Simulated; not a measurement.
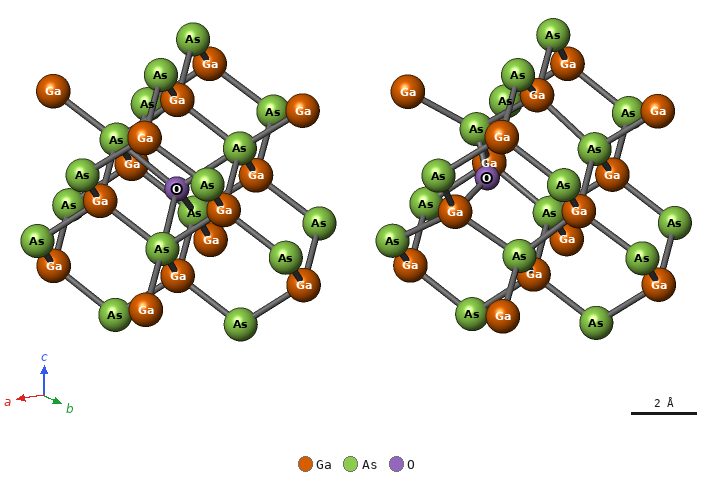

Two geometries of a defect cell of composition Ga₃₂As₃₂O, drawn at one scale. One is the start of a relaxation, the other its converged end. Style: ball-and-stick. Shown: the atoms within 5.8 Å of the atom that moves most (axes of the cell of the calculation (origin shifted)), from a free direction.

All numbers below come from an electronic-structure code, DFT, PBEsol, PAW, plane waves. (plane-wave cutoff 420 eV; k-point mesh 1 × 1 × 1; mesh shifted by (0.25, 0.25, 0.25); no spin polarisation; atoms relaxed in a fixed cell; force threshold 0.03 eV/Å; at most 80 steps)

Question: Which geometry has the lower energy?

Answer: The right one is the relaxed one. Over 14 geometry steps the energy falls by 3.616 eV per cell of the calculation. Largest force component: 0.87 eV/Å at the start, 0.019 eV/Å at the end. The O atom moves most: 1.54 Å along [3 −1 1]. By element the largest moves are O 1.54 Å, As 0.46 Å, Ga 0.40 Å. The cell stays as it was. Some distances before and after: As–O 2.453 → 3.531 Å, As–O 2.483 → 3.475 Å, Ga–O 2.777 → 1.819 Å, As–Ga 2.452 → 3.296 Å. New bonds form, among them: Ga–O (2.78 → 1.82 Å). Bonds break, among them: As–Ga (2.45 → 3.30 Å). Among the angles between lasting bonds that change: As–Ga–As 111.8° → 102.1°, Ga–As–Ga 109.6° → 118.2°, Ga–As–Ga 107.9° → 115.8°.

Timing: the PBEsol relaxation behind this (65 atoms in its input) needed 13 s (wall time) on one NVIDIA GB200 GPU, with 8 threads of Arm Neoverse V2. The command was `dft run in.yaml --threads 8 --pin off --max-ram 118750MiB --runs-dir r --events-out ev --progress --plain --backend cuda --devices 0, --max-vram 170GiB`. The host was shared, so the time is rough. The program was a development build.
